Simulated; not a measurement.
## Geometry relaxation, with input and output: CH9AlSi (part 2 of 2)

CH9AlSi; RKS PBE0-D4/6-31G*. The input holds or restrains some coordinates. It belongs to a series of runs on one base structure; here: pulled along the bonds that form and break, towards end A.

Geometry of the input (Å):
```
Al 0.0000  0.0000  0.0000
H  0.0000  0.0000  1.9100
H  1.3510  0.0000  -0.7800
C  -1.7060  0.0000  -0.9850
H  -2.2662  -0.9305  -0.7558
H  -2.3102  0.8797  -0.6796
H  -1.5043  0.0508  -2.0753
Si 0.1095  -2.4839  0.8261
H  -0.6805  -3.3291  -0.0645
H  1.4971  -2.9379  0.8228
H  -0.4270  -2.5710  2.1812
H  0.0428  -0.9718  1.9763
```

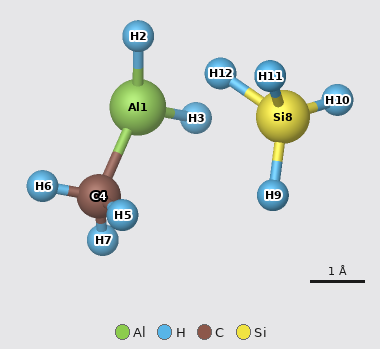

The geometry at step 5 of the log (ball-and-stick view, seen at a tilt; atoms are numbered from 1 in the order of the input).

```
mean field -15648.08754575 eV, -575.0566106516 hartree, gradient 5.4e-5 eV, S^2 0.000000; 1 other end points of the search recorded, 0 dependent functions left out
the calculation of the forces begins
reference -15648.08758159 eV, -575.0566119688 hartree; 21, 21 occupied and 50, 50 virtual orbitals, 816 factors
Total energy: -15648.25000984 eV, -575.0625810967 hartree
Atom 0 at    -0.064508     0.397156    -0.031648 Å, force    -0.012614    -0.201737    -0.240357 eV/Å
Atom 1 at    -0.058048     0.470449     1.533654 Å, force    -0.060978     0.666721     0.400074 eV/Å
Atom 2 at     1.343180     0.399403    -0.788714 Å, force     0.013778     0.006631     0.006007 eV/Å
Atom 3 at    -1.753810     0.207284    -1.014881 Å, force     0.016556    -0.024613    -0.003335 eV/Å
Atom 4 at    -2.335279    -0.642105    -0.632527 Å, force    -0.004980     0.017014     0.000577 eV/Å
Atom 5 at    -2.391849     1.093146    -0.903073 Å, force     0.001246     0.006911     0.004817 eV/Å
Atom 6 at    -1.595312     0.045147    -2.086599 Å, force    -0.009053     0.006793     0.003351 eV/Å
Atom 7 at     0.197518    -2.862353     1.254695 Å, force     0.004129    -0.486211    -0.071395 eV/Å
Atom 8 at    -0.559892    -3.396085     0.090575 Å, force     0.000921     0.000375     0.005892 eV/Å
Atom 9 at     1.612441    -3.309161     1.182260 Å, force     0.005293     0.008650     0.010608 eV/Å
Atom 10 at    -0.431598    -3.316935     2.521913 Å, force     0.000968    -0.008852     0.001732 eV/Å
Atom 11 at     0.143355    -1.379646     1.250544 Å, force     0.044735     0.008317    -0.117971 eV/Å
Dipole moment:    -0.123252    -0.131557     0.004460 e Å
```

**Trajectory as extended XYZ (Å, eV, eV/Å), 8 frames, from step=1 to step=8**
```
12
Properties=species:S:1:pos:R:3:forces:R:3 step=1 energy=-15646.03925
Al    0.0000    0.0000    0.0000   -0.1638  -2.3111   0.3271
H     0.0000    0.0000    1.9100    0.1346   0.0693   0.5759
H     1.3510    0.0000   -0.7800    0.6766   0.5866   0.3261
C    -1.7060    0.0000   -0.9850   -0.7391   0.5507   0.6616
H    -2.2662   -0.9305   -0.7558    0.1907   0.5626  -0.1870
H    -2.3102    0.8797   -0.6796   -0.0626  -0.4722  -0.4495
H    -1.5043    0.0508   -2.0753    0.0691   0.0016   0.5387
Si    0.1095   -2.4839    0.8261    0.3734   0.4256  -1.4090
H    -0.6805   -3.3291   -0.0645   -0.4746  -0.5389  -0.1839
H     1.4971   -2.9379    0.8228    0.5539  -0.4426   0.2643
H    -0.4270   -2.5710    2.1812   -0.2796  -0.6420   0.9866
H     0.0428   -0.9718    1.9763   -0.2786   2.2104  -1.4510
12
Properties=species:S:1:pos:R:3:forces:R:3 step=2 energy=-15645.60186
Al   -0.0077    0.1563    0.0178   -0.0514  -1.3510   1.4903
H    -0.0050    0.1460    1.8280    0.0194   1.0065  -0.7216
H     1.3556    0.0082   -0.7748    0.3038   0.2010   0.2945
C    -1.7102    0.0069   -0.9794   -0.1047   0.1224   0.2884
H    -2.2640   -0.9257   -0.7563    0.1356   0.4837  -0.1138
H    -2.3145    0.8778   -0.6841   -0.2421  -0.2517  -0.2944
H    -1.5035    0.0511   -2.0693   -0.0520  -0.0132   0.5176
Si    0.1169   -2.5877    0.9081    0.4937   0.9784  -0.8860
H    -0.6854   -3.3365   -0.0648   -0.4916   0.0788  -0.1531
H     1.5095   -2.9466    0.8275    0.8144  -0.4805   0.2626
H    -0.4349   -2.5810    2.2066   -0.7605  -1.6194   2.0616
H     0.0493   -1.1625    1.9169   -0.0646   0.8450  -2.7461
12
Properties=species:S:1:pos:R:3:forces:R:3 step=3 energy=-15645.88687
Al   -0.0153    0.3221    0.0560    0.0484  -1.6173   0.6368
H    -0.0108    0.2998    1.7338   -0.0288   1.2451  -0.7218
H     1.3526    0.0058   -0.7689   -0.1136   0.3525   0.3573
C    -1.7048    0.0078   -0.9749    0.3602   0.4075   0.1998
H    -2.2620   -0.9201   -0.7571    0.2023   0.3511   0.0542
H    -2.3177    0.8731   -0.6879   -0.4208  -0.1749  -0.2995
H    -1.5050    0.0501   -2.0633   -0.0911   0.0122   0.4214
Si    0.1288   -2.6892    0.9906    0.2462   0.8850  -0.9315
H    -0.6929   -3.3251   -0.0663   -0.2603   0.5097   0.0045
H     1.5255   -2.9540    0.8318    0.9848  -0.5247   0.2201
H    -0.4510   -2.6211    2.2488   -1.1283  -2.2968   2.6861
H     0.0588   -1.3430    1.8336    0.2008   0.8506  -2.6274
12
Properties=species:S:1:pos:R:3:forces:R:3 step=4 energy=-15646.74239
Al   -0.0188    0.4421    0.0617    0.0152  -2.0648  -0.4382
H    -0.0167    0.4347    1.6492   -0.0155   1.0613   0.1322
H     1.3422    0.0300   -0.7554   -0.1684   0.5249   0.3214
C    -1.6929    0.0284   -0.9688    0.2858   0.6032   0.2291
H    -2.2424   -0.9022   -0.7470    0.3140   0.2513   0.1815
H    -2.3448    0.8714   -0.7050   -0.4353  -0.0992  -0.2949
H    -1.5083    0.0532   -2.0540   -0.0370   0.0640   0.2037
Si    0.1367   -2.7982    1.0807   -0.1335   1.0509  -0.6560
H    -0.7002   -3.2850   -0.0626    0.0420   0.3723   0.2745
H     1.5556   -2.9825    0.8492    0.6109  -0.6170   0.2303
H    -0.4907   -2.7808    2.3531   -0.6409  -2.0866   1.6926
H     0.0865   -1.4047    1.6753    0.1628   0.9396  -1.8762
12
Properties=species:S:1:pos:R:3:forces:R:3 step=5 energy=-15647.58769
Al   -0.0205    0.4478    0.0381   -0.0610  -1.6522  -0.2081
H    -0.0170    0.5069    1.6179   -0.0073   0.9456   0.1963
H     1.3478    0.0788   -0.7409   -0.0296   0.3962   0.1446
C    -1.6940    0.0622   -0.9646    0.1177   0.4144   0.1040
H    -2.2121   -0.8815   -0.7269    0.2713   0.1966   0.1607
H    -2.3880    0.8780   -0.7289   -0.2833  -0.0521  -0.2055
H    -1.5100    0.0629   -2.0470   -0.0480   0.0725   0.0688
Si    0.1362   -2.8253    1.1346   -0.2319   1.2702  -0.2654
H    -0.6940   -3.2647   -0.0331    0.0795   0.1389   0.2897
H     1.5664   -3.0411    0.8829    0.2561  -0.5684   0.2616
H    -0.5059   -2.9572    2.4345   -0.0933  -1.3795   0.6468
H     0.0974   -1.3605    1.5096    0.0298   0.2180  -1.1937
12
Properties=species:S:1:pos:R:3:forces:R:3 step=6 energy=-15648.07066
Al   -0.0326    0.4407   -0.0004   -0.0838  -0.9732  -0.1664
H    -0.0249    0.5277    1.5738   -0.0210   0.8237   0.2443
H     1.3602    0.1941   -0.7649   -0.0336   0.2150   0.0749
C    -1.7176    0.1250   -0.9882    0.1171   0.2267   0.0338
H    -2.1990   -0.8257   -0.7173    0.1043   0.0835   0.1001
H    -2.4436    0.9207   -0.7794   -0.0895  -0.0461  -0.0821
H    -1.5417    0.0941   -2.0699   -0.0349   0.0567   0.0122
Si    0.1512   -2.8187    1.1876   -0.0911   0.5135  -0.1417
H    -0.6686   -3.2707    0.0244    0.0283   0.0986   0.1428
H     1.5645   -3.1924    0.9933    0.1393  -0.2600   0.1225
H    -0.4584   -3.1470    2.4764   -0.0861  -0.7572   0.3557
H     0.1169   -1.3416    1.4408    0.0511   0.0187  -0.6961
12
Properties=species:S:1:pos:R:3:forces:R:3 step=7 energy=-15648.24889
Al   -0.0608    0.3903   -0.0308    0.0564  -0.1614  -0.1753
H    -0.0372    0.4910    1.5359   -0.0879   0.6523   0.3553
H     1.3680    0.3909   -0.7682   -0.1240  -0.0167   0.0069
C    -1.7567    0.1933   -1.0119    0.0969  -0.0758   0.0016
H    -2.3144   -0.6791   -0.6452    0.0074   0.0135  -0.0003
H    -2.4250    1.0559   -0.8943    0.0614   0.0110  -0.0010
H    -1.5787    0.0427   -2.0827   -0.0603   0.0283  -0.0014
Si    0.1897   -2.8597    1.2476   -0.0388  -0.1676  -0.1301
H    -0.5879   -3.3488    0.0763   -0.0129  -0.0096   0.0413
H     1.5970   -3.3124    1.1339    0.0421  -0.0371   0.0507
H    -0.4367   -3.2884    2.5193   -0.0131  -0.1570   0.0568
H     0.1489   -1.3696    1.2964    0.0727  -0.0800  -0.2046
12
Properties=species:S:1:pos:R:3:forces:R:3 step=8 energy=-15648.24997
Al   -0.0645    0.3972   -0.0316   -0.0126  -0.2017  -0.2404
H    -0.0580    0.4704    1.5337   -0.0610   0.6667   0.4001
H     1.3432    0.3994   -0.7887    0.0138   0.0066   0.0060
C    -1.7538    0.2073   -1.0149    0.0166  -0.0246  -0.0033
H    -2.3353   -0.6421   -0.6325   -0.0050   0.0170   0.0006
H    -2.3918    1.0931   -0.9031    0.0012   0.0069   0.0048
H    -1.5953    0.0451   -2.0866   -0.0091   0.0068   0.0034
Si    0.1975   -2.8624    1.2547    0.0041  -0.4862  -0.0714
H    -0.5599   -3.3961    0.0906    0.0009   0.0004   0.0059
H     1.6124   -3.3092    1.1823    0.0053   0.0086   0.0106
H    -0.4316   -3.3169    2.5219    0.0010  -0.0089   0.0017
H     0.1434   -1.3796    1.2505    0.0447   0.0083  -0.1180
```

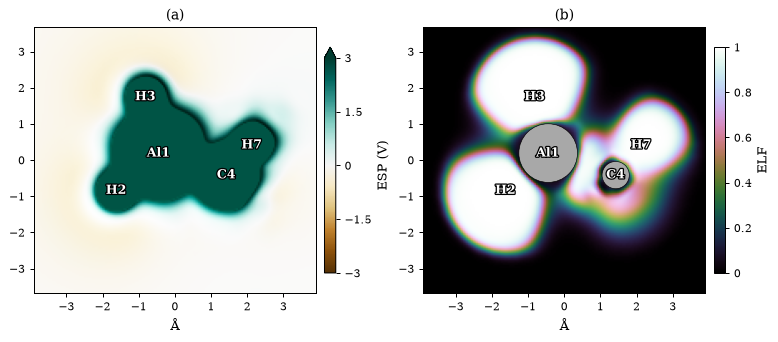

(a) molecular electrostatic potential; (b) ELF on the plane of atoms H2, Al1 and C4. Grey discs, where drawn, cover atomic cores. Al–H (1.57 Å): the ELF climbs to about 1 towards the hydrogen.

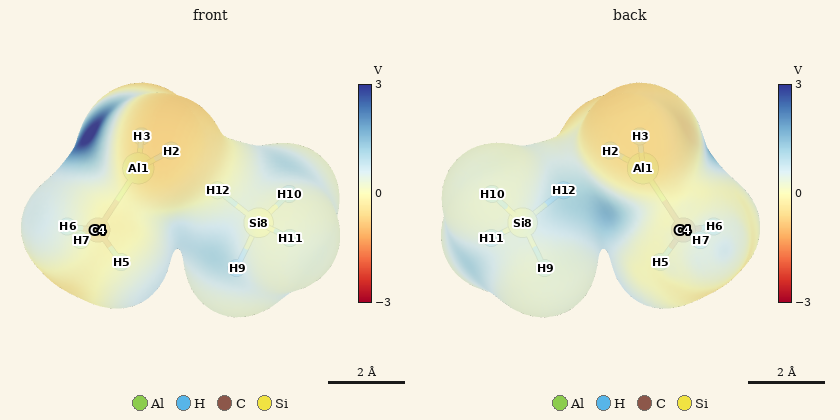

The molecular electrostatic potential painted on the density surface at 0.002 e/bohr³, seen at a tilt and from behind; red is negative and blue positive. A positive charge is drawn to the negative regions and a negative charge to the positive ones.

**Results in brief**

```tsv
quantity	value
outcome	converged under the restraints of the input
total energy	−15648.2500 eV
mean-field energy	−15648.0876 eV
largest force (length of the vector) at the end, held atoms and coordinates included	0.780 eV/Å
hardware	1 thread of Arm Neoverse V1, 24 GiB of memory available, shared host
wall time	31 s
peak memory	0.15 GiB
```
